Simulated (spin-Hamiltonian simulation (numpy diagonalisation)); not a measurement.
# Muonium with a hyperfine coupling of 4210 MHz

Computed from the exact levels of a muon and an electron spin that couple to one another. The muon's hyperfine coupling is 4210 MHz, the same in all directions. In the right-hand plot larger points have a larger amplitude, and those under 0.02 are left out.

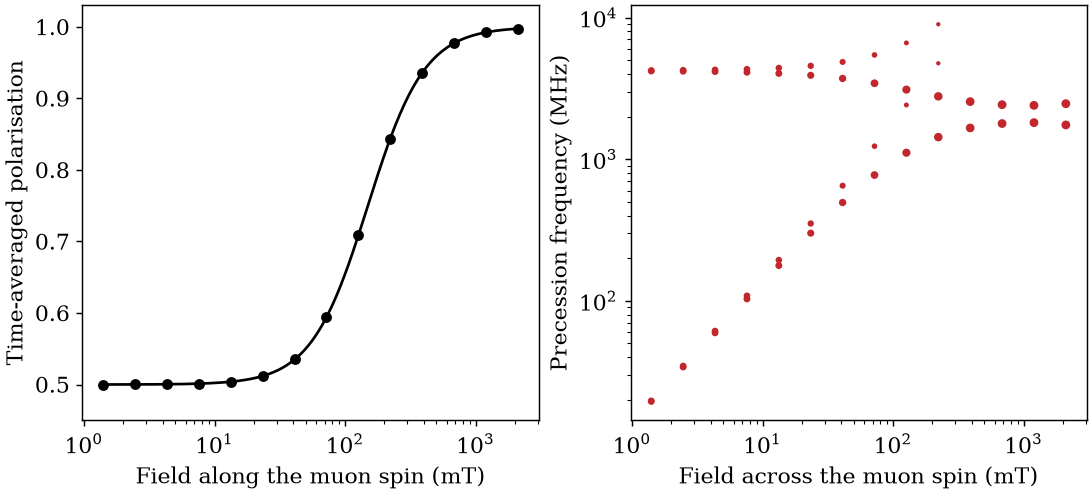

At low field half of the polarisation is lost to oscillations between muon and electron. A field along the spin restores it: P = 1/2 + x²/(2(1 + x²)) with x = B/B₀ (the line). B₀ is the hyperfine coupling over the summed gyromagnetic ratios, 150 mT here, and there P is 0.75. At 2105 mT across the spin two frequencies remain, 1745.0 and 2465.0 MHz; their sum is the hyperfine coupling.
